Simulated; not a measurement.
# Two runs on CH4AlCl2F

System: CH4AlCl2F.
Method of run 1: RKS B3LYP-D4/6-31G.

The geometry comes from this level: PBE0-D4/def2-TZVP. Text and figures count atoms from 1; the logs count them from 0 in places.

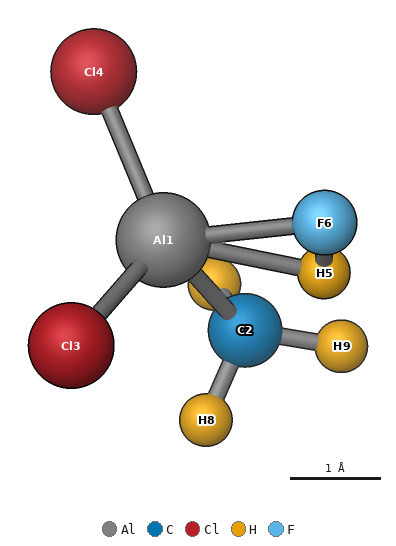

Fig. 1: The structure as given in the input (ball-and-stick view, seen at a tilt; atoms are numbered from 1 in the order of the input). Sticks mark near contacts.

### Input file, run 1
```yaml
crystal:
  periodic: [false, false, false]
  atoms:
    - {symbol: Al, position_ang: [-0.089840, -0.983716, 0.297871]}
    - {symbol: C, position_ang: [-0.281168, 0.997594, -0.123719]}
    - {symbol: Cl, position_ang: [-1.268119, -2.274674, -0.846860]}
    - {symbol: Cl, position_ang: [0.259776, -1.459953, 2.302103]}
    - {symbol: H, position_ang: [1.036935, 0.224014, -0.557186]}
    - {symbol: F, position_ang: [1.562062, -0.701495, -0.573546]}
    - {symbol: H, position_ang: [-0.455978, 1.457093, 0.852219]}
    - {symbol: H, position_ang: [-1.188709, 1.058164, -0.729063]}
    - {symbol: H, position_ang: [0.425042, 1.682873, -0.621819]}
basis:
  gaussian: {orbitals: 6-31G}
hamiltonian: {xc: {name: B3LYP}, dispersion: d4}
```

Launched with:
```bash
dft run in.yaml --threads 4 --pin off --events-out ev --progress --plain --max-ram 9574MiB
```

Hardware: 4 threads of Arm Neoverse V1, 23 GiB of memory available, shared host.

### Output (run 1)
```
Functional definition: B3LYP
  parameter a0 = 0.2
  parameter ax = 0.72
  parameter ac = 0.81
  exchange = (1 - a0 - ax)*slater_x + ax*b88_x + a0*exact_x
  correlation = (1 - ac)*vwn_rpa_c + ac*lyp_c
751 factors; integrals over basis functions are off by at most 1.8e-4 eV
mean field evaluation 1: about -35457.2733 eV, gradient 4.8e1 eV
mean field evaluation 2: about -35455.8896 eV, gradient 5.3e1 eV
mean field evaluation 4: about -35462.7027 eV, gradient 1.6e0 eV
mean field evaluation 8: about -35462.8028 eV, gradient 7.4e-2 eV
mean field evaluation 16: about -35462.8028 eV, gradient 2.5e-5 eV
mean field -35462.80281041 eV, -1303.2339657315 hartree, gradient 2.5e-5 eV, S^2 0.000000; 0 other end points of the search recorded, 0 dependent functions left out
reference -35462.80307702 eV, -1303.2339755290 hartree; 33, 33 occupied and 32, 32 virtual orbitals, 751 factors
Total energy: -35463.15096659 eV, -1303.2467602351 hartree
```

The input of run 2 differs as follows (lines with − go, lines with + come):
```diff
-    - {symbol: Al, position_ang: [-0.089840, -0.983716, 0.297871]}
-    - {symbol: C, position_ang: [-0.281168, 0.997594, -0.123719]}
-    - {symbol: Cl, position_ang: [-1.268119, -2.274674, -0.846860]}
-    - {symbol: Cl, position_ang: [0.259776, -1.459953, 2.302103]}
-    - {symbol: H, position_ang: [1.036935, 0.224014, -0.557186]}
-    - {symbol: F, position_ang: [1.562062, -0.701495, -0.573546]}
-    - {symbol: H, position_ang: [-0.455978, 1.457093, 0.852219]}
-    - {symbol: H, position_ang: [-1.188709, 1.058164, -0.729063]}
-    - {symbol: H, position_ang: [0.425042, 1.682873, -0.621819]}
+    - {symbol: Al, position_ang: [0.308476, -1.337019, 0.330069]}
+    - {symbol: C, position_ang: [-0.207379, 1.177113, -0.330120]}
+    - {symbol: Cl, position_ang: [-1.378906, -2.080718, -0.627894]}
+    - {symbol: Cl, position_ang: [0.348517, -1.153778, 2.401412]}
+    - {symbol: H, position_ang: [0.647389, 0.627351, -0.745685]}
+    - {symbol: F, position_ang: [1.744219, -1.383860, -0.465049]}
+    - {symbol: H, position_ang: [-0.672636, 0.726690, 0.555888]}
+    - {symbol: H, position_ang: [-0.964936, 1.277159, -1.103421]}
+    - {symbol: H, position_ang: [0.175256, 2.146962, -0.015200]}
```

Predict how the results change.

With the same method and basis, run 2 lies 38.2 kcal/mol lower.

### Output (run 2)
```
Functional definition: B3LYP
  parameter a0 = 0.2
  parameter ax = 0.72
  parameter ac = 0.81
  exchange = (1 - a0 - ax)*slater_x + ax*b88_x + a0*exact_x
  correlation = (1 - ac)*vwn_rpa_c + ac*lyp_c
752 factors; integrals over basis functions are off by at most 2.1e-4 eV
mean field evaluation 1: about -35458.6504 eV, gradient 5.2e1 eV
mean field evaluation 2: about -35453.8624 eV, gradient 7.6e1 eV
mean field evaluation 4: about -35464.3610 eV, gradient 1.2e0 eV
mean field evaluation 8: about -35464.4664 eV, gradient 9.0e-2 eV
mean field evaluation 16: about -35464.4665 eV, gradient 5.8e-6 eV
mean field -35464.46645696 eV, -1303.2951036144 hartree, gradient 5.8e-6 eV, S^2 0.000000; 0 other end points of the search recorded, 0 dependent functions left out
reference -35464.46672593 eV, -1303.2951134990 hartree; 33, 33 occupied and 32, 32 virtual orbitals, 752 factors
Total energy: -35464.80901661 eV, -1303.3076924496 hartree
```

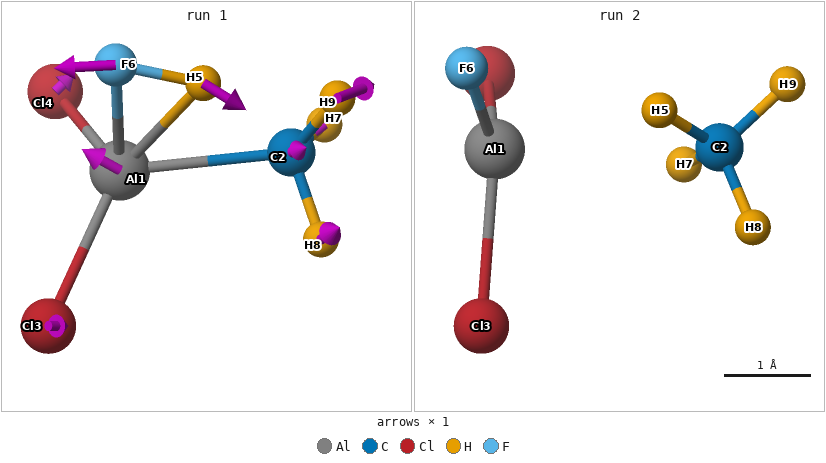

Fig. 2: The two input geometries at one scale (ball-and-stick view, seen at a tilt). The pink arrows on the first give the shifts of the atoms after the best rigid fit, at true length. The atom that moves furthest after the best rigid fit is H9 (0.81 Å). Largest moves by element: H 0.81 Å, F 0.72 Å, Al 0.53 Å, Cl 0.36 Å, C 0.28 Å. Among the contacts that change: H5–F6 1.064 → 2.308 Å, Al1–C2 2.035 → 2.650 Å, C2–H5 1.589 → 1.098 Å, Al1–H5 1.860 → 2.265 Å.

### The two runs side by side

| quantity | run 1 | run 2 |
| --- | --- | --- |
| outcome | converged | converged |
| total energy (hartree) | −1303.246760 | −1303.307692 |
| basis functions | 65 | 65 |
| wall time (shared host) | 0.9 s | 0.95 s |
